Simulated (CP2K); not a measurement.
# C2H5ClSi (SMILES ClC1C[SiH2]1): PBE0/TZV2P-MOLOPT-PBE0-GTH (core potential)

Aim: the energy change on altering one bond length of C2H5ClSi at PBE0/TZV2P-MOLOPT-PBE0-GTH (core potential), from 2 runs. 

The calculation is run with CP2K 2026.2.

### Step 1. The structure to begin with

C2H5ClSi: 9 atoms, total charge 0, spin state singlet. SMILES: `ClC1C[SiH2]1`. The coordinates come from a PBE0-D4/def2-TZVP relaxation.

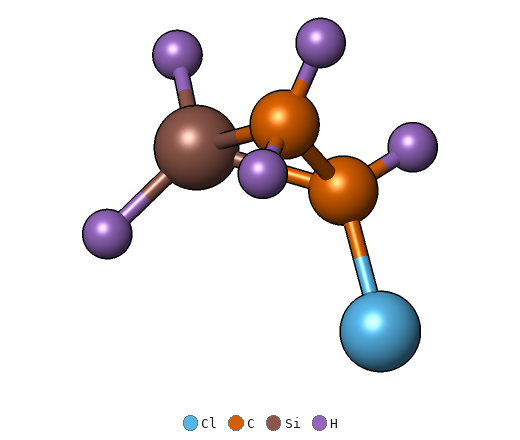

The structure, seen from a chosen angle (chlorine blue, carbon orange, silicon brown, hydrogen purple).

### Step 2. A single-point energy at PBE0/TZV2P-MOLOPT-PBE0-GTH (core potential)

qs.inp

```
&GLOBAL
   PROJECT_NAME qs
   RUN_TYPE ENERGY
   PRINT_LEVEL MEDIUM
&END GLOBAL

&FORCE_EVAL
   METHOD QUICKSTEP
   &DFT
      BASIS_SET_FILE_NAME BASIS_MOLOPT_UZH
      BASIS_SET_FILE_NAME BASIS_ADMM_UZH
      POTENTIAL_FILE_NAME POTENTIAL_UZH
      &QS
         METHOD GPW
         EPS_DEFAULT 1.0E-10
      &END QS
      &MGRID
         CUTOFF 400
         REL_CUTOFF 50
         NGRIDS 4
      &END MGRID
      &POISSON
         PERIODIC NONE
         POISSON_SOLVER MULTIPOLE
      &END POISSON
      &SCF
         SCF_GUESS ATOMIC
         EPS_SCF 1.0E-06
         MAX_SCF 40
         &OT
            MINIMIZER DIIS
            PRECONDITIONER FULL_ALL
         &END OT
         &OUTER_SCF
            EPS_SCF 1.0E-06
            MAX_SCF 10
         &END OUTER_SCF
      &END SCF
      &XC
         &XC_FUNCTIONAL
            &PBE
               SCALE_X 0.75
               SCALE_C 1.0
            &END PBE
         &END XC_FUNCTIONAL
         &HF
            FRACTION 0.25
            &SCREENING
               EPS_SCHWARZ 1.0E-09
            &END SCREENING
            &MEMORY
               MAX_MEMORY 1050
            &END MEMORY
         &END HF
      &END XC
      &AUXILIARY_DENSITY_MATRIX_METHOD
         ADMM_TYPE ADMMS
         EXCH_CORRECTION_FUNC PBEX
      &END AUXILIARY_DENSITY_MATRIX_METHOD
      &PRINT
         &MOMENTS
            PERIODIC F
            REFERENCE COM
            MAX_MOMENT 1
         &END MOMENTS
         &MO_CUBES
            NLUMO 5
            NHOMO -1
            WRITE_CUBE F
         &END MO_CUBES
         &HIRSHFELD OFF
         &END HIRSHFELD
      &END PRINT
   &END DFT
   &SUBSYS
      &CELL
         ABC 9.7 10.4 11.4
         PERIODIC NONE
      &END CELL
      &COORD
         SCALED T
         Cl   0.40434021   0.49318750   0.30870175
         C    0.42161856   0.56915865   0.44592982
         C    0.56316495   0.56258173   0.50519298
         Si   0.42420619   0.47794712   0.58573684
         H    0.37450515   0.66368750   0.44377193
         H    0.63830928   0.50225481   0.46099123
         H    0.60597938   0.65333173   0.53487719
         H    0.42056701   0.33631250   0.58001754
         H    0.36169072   0.53630288   0.69129825
      &END COORD
      &KIND Cl
         BASIS_SET ORB TZV2P-MOLOPT-PBE0-GTH-q7
         BASIS_SET AUX_FIT admm-tzp-q7
         POTENTIAL GTH-PBE0-q7
      &END KIND
      &KIND C
         BASIS_SET ORB TZV2P-MOLOPT-PBE0-GTH-q4
         BASIS_SET AUX_FIT admm-tzp-q4
         POTENTIAL GTH-PBE0-q4
      &END KIND
      &KIND Si
         BASIS_SET ORB TZV2P-MOLOPT-PBE0-GTH-q4
         BASIS_SET AUX_FIT admm-tzp-q4
         POTENTIAL GTH-PBE0-q4
      &END KIND
      &KIND H
         BASIS_SET ORB TZV2P-MOLOPT-PBE0-GTH-q1
         BASIS_SET AUX_FIT admm-tzp-q1
         POTENTIAL GTH-PBE0-q1
      &END KIND
   &END SUBSYS
&END FORCE_EVAL
```

Command:

```console
$ OMP_NUM_THREADS=1 cp2k.psmp -i qs.inp > qs.out 2>&1
```

Output:

```text
CP2K| version string:                                       CP2K version 2026.2
[...]
 GLOBAL| Method name                                                        CP2K
[...]
 GLOBAL| Run type                                                         ENERGY
[...]
 DFT| Spin restricted Kohn-Sham (RKS) calculation                            RKS
 DFT| Multiplicity                                                             1
[...]
 DFT| Charge                                                                   0
[...]
 FUNCTIONAL| PBE:
 QS| Method:                                                                 GPW
[...]
 QS| Density cutoff [a.u.]:                                                200.0
[...]
 QS| Relative density cutoff [a.u.]:                                        25.0
[...]
                             - Atoms:                                          9
[...]
                             - Spherical basis functions:                    186
[...]
 Number of electrons:                                                         24
[...]
     1 OT DIIS     0.15E+00    4.2     0.11205999       -31.0013684950 -3.10E+01
[...]
    20 OT DIIS     0.15E+00    2.5     0.00000095       -33.2271705695 -1.47E-10
  *** SCF run converged in    20 steps ***
[...]
  Overlap energy of the core charge distribution:               0.00000125934857
  Self energy of the core charge distribution:                -77.16314429780473
  Core Hamiltonian energy:                                     20.66038667938447
  Hartree energy:                                              32.66015660674030
  Exchange-correlation energy:                                 -7.23801731146726
  Hartree-Fock Exchange energy:                                -2.14655350571657
  Total energy:                                               -33.22717056951522
[...]
                     Mulliken Population Analysis
 #  Atom  Element  Kind  Atomic population                           Net charge
       1     Cl       1          7.266331                             -0.266331
       2     C        2          4.046848                             -0.046848
       3     C        2          4.234364                             -0.234364
       4     Si       3          3.598425                              0.401575
       5     H        4          0.911666                              0.088334
       6     H        4          0.914119                              0.085881
       7     H        4          0.926975                              0.073025
       8     H        4          1.048275                             -0.048275
       9     H        4          1.052997                             -0.052997
 # Total charge                             24.000000                 -0.000000
[...]
  Dipole moment [Debye]
    X=  0.3967871E+00 Y=  0.5850384E+00 Z=  0.1918457E+01  Total=      2.0445507
[...]
 WARNING : did not converge in ot_eigensolver
 number of iterations          299  exceeded maximum
 current gradient / target gradient   5.6420981439639101E-004  /    1.0000000000000001E-005
[...]
 HOMO - LUMO gap [eV] :    6.869725
 ENERGY| Total FORCE_EVAL ( QS ) energy [hartree]            -33.227170569515216
[...]
```

It took 56 s on 1 thread of Arm Neoverse V2, shared host; peak memory 1.1 GiB.

### Step 3. The distorted shape at the same level

mol.inp

```
&GLOBAL
 PROJECT mol
 RUN_TYPE ENERGY
 PRINT_LEVEL MEDIUM
&END

&FORCE_EVAL
 METHOD QUICKSTEP
 &DFT
  BASIS_SET_FILE_NAME BASIS_MOLOPT_UZH
  BASIS_SET_FILE_NAME BASIS_ADMM_UZH
  POTENTIAL_FILE_NAME POTENTIAL_UZH
  CHARGE 0
  MULTIPLICITY 1
  &QS
   METHOD GPW
   EPS_DEFAULT 1.0E-10
  &END
  &MGRID
   CUTOFF 400
   REL_CUTOFF 50
   NGRIDS 4
  &END
  &POISSON
   PERIODIC NONE
   POISSON_SOLVER MULTIPOLE
  &END
  &SCF
   SCF_GUESS ATOMIC
   EPS_SCF 1.0E-06
   MAX_SCF 100
   ADDED_MOS 10
   &DIAGONALIZATION
    ALGORITHM STANDARD
   &END
   &MIXING
    METHOD DIRECT_P_MIXING
    ALPHA 0.4
   &END
  &END
  &XC
   &XC_FUNCTIONAL
    &PBE
     SCALE_X 0.75
     SCALE_C 1.0
    &END
   &END
   &HF
    FRACTION 0.25
    &SCREENING
     EPS_SCHWARZ 1.0E-09
     SCREEN_ON_INITIAL_P F
    &END
    &INTERACTION_POTENTIAL
     POTENTIAL_TYPE COULOMB
    &END
    &MEMORY
     MAX_MEMORY 1050
    &END
   &END
  &END
  &AUXILIARY_DENSITY_MATRIX_METHOD
   ADMM_TYPE ADMMS
   EXCH_CORRECTION_FUNC PBEX
  &END
  &PRINT
   &MOMENTS
    PERIODIC F
    REFERENCE COM
    MAX_MOMENT 1
   &END
   &MO ON
    ENERGIES T
    OCCUPATION_NUMBERS T
    NDIGITS 6
    &EACH
     QS_SCF 0
    &END
    ADD_LAST NUMERIC
   &END
   &HIRSHFELD OFF
   &END
  &END
 &END
 &SUBSYS
  &CELL
   ABC [angstrom] 9.7 10.7 11.4
   PERIODIC NONE
  &END
  &COORD
   Cl    -0.473113    -0.711503    -2.246921
   C     -0.305513     0.078597    -0.682521
   C      1.067487     0.010197    -0.006921
   Si    -0.280413    -0.870003     0.911279
   H     -0.899600     1.356600    -0.714500
   H      1.796387    -0.617203    -0.510821
   H      1.482787     0.953997     0.331479
   H     -0.315713    -2.343003     0.846079
   H     -0.886813    -0.263103     2.114679
  &END
  &TOPOLOGY
   &CENTER_COORDINATES
   &END
  &END
  &KIND Cl
   BASIS_SET ORB TZV2P-MOLOPT-PBE0-GTH-q7
   BASIS_SET AUX_FIT admm-tzp-q7
   POTENTIAL GTH-PBE0-q7
  &END
  &KIND C
   BASIS_SET ORB TZV2P-MOLOPT-PBE0-GTH-q4
   BASIS_SET AUX_FIT admm-tzp-q4
   POTENTIAL GTH-PBE0-q4
  &END
  &KIND Si
   BASIS_SET ORB TZV2P-MOLOPT-PBE0-GTH-q4
   BASIS_SET AUX_FIT admm-tzp-q4
   POTENTIAL GTH-PBE0-q4
  &END
  &KIND H
   BASIS_SET ORB TZV2P-MOLOPT-PBE0-GTH-q1
   BASIS_SET AUX_FIT admm-tzp-q1
   POTENTIAL GTH-PBE0-q1
  &END
 &END
&END
```

Command:

```console
$ OMP_NUM_THREADS=1 cp2k.psmp -i mol.inp -o mol.out
```

Output (excerpt; [...] marks lines left out):

```text
CP2K| version string:                                       CP2K version 2026.2
[...]
 GLOBAL| Method name                                                        CP2K
[...]
 GLOBAL| Run type                                                         ENERGY
[...]
 DFT| Spin restricted Kohn-Sham (RKS) calculation                            RKS
 DFT| Multiplicity                                                             1
[...]
 DFT| Charge                                                                   0
[...]
 FUNCTIONAL| PBE:
 QS| Method:                                                                 GPW
[...]
 QS| Density cutoff [a.u.]:                                                200.0
[...]
 QS| Relative density cutoff [a.u.]:                                        25.0
[...]
                             - Atoms:                                          9
[...]
                             - Spherical basis functions:                    186
[...]
 Number of electrons:                                                         24
[...]
     1 P_Mix/Diag. 0.40E+00    4.4     1.74842554       -31.1437741704 -3.11E+01
[...]
    16 DIIS/Diag.  0.42E-06    3.0     0.00000024       -33.1891946810 -1.98E-12
  *** SCF run converged in    16 steps ***
[...]
  Overlap energy of the core charge distribution:               0.00000084884094
  Self energy of the core charge distribution:                -77.16314429780473
  Core Hamiltonian energy:                                     20.41137169318417
  Hartree energy:                                              32.85320770576310
  Exchange-correlation energy:                                 -7.16931222600005
  Hartree-Fock Exchange energy:                                -2.12131840498471
  Total energy:                                               -33.18919468100128
[...]
                     Mulliken Population Analysis
 #  Atom  Element  Kind  Atomic population                           Net charge
       1     Cl       1          7.245560                             -0.245560
       2     C        2          4.093060                             -0.093060
       3     C        2          4.218222                             -0.218222
[...]
  Dipole moment [Debye]
    X=  0.4865993E+00 Y=  0.4156759E+00 Z=  0.1904434E+01  Total=      2.0090881
 ENERGY| Total FORCE_EVAL ( QS ) energy [hartree]            -33.189194681001283
[...]
```

Run time: 49 s. Hardware: 1 thread of Arm Neoverse V2, shared host; peak memory 1.1 GiB.

### Step 4. Outcome

Level: PBE0/TZV2P-MOLOPT-PBE0-GTH (core potential).

| quantity | value |
| --- | --- |
| first shape: total energy | -33.22717 Eh |
| first shape: dipole moment | 2.04 D |
| first shape: HOMO energy | -6.98 eV |
| first shape: LUMO energy | -0.11 eV |
| first shape: HOMO–LUMO gap | 6.87 eV |
| distorted shape: total energy | -33.18919 Eh |
| distorted shape: dipole moment | 2.01 D |
| distorted shape: HOMO energy | -6.96 eV |
| distorted shape: LUMO energy | -0.21 eV |
| distorted shape: HOMO–LUMO gap | 6.75 eV |
| energy change with the C2–H5 bond stretched from 1.084 to 1.410 Å | 1.033 eV |

What this shows: With the C2–H5 bond stretched from 1.084 to 1.410 Å the energy rises by 1.03 eV (24 kcal/mol).
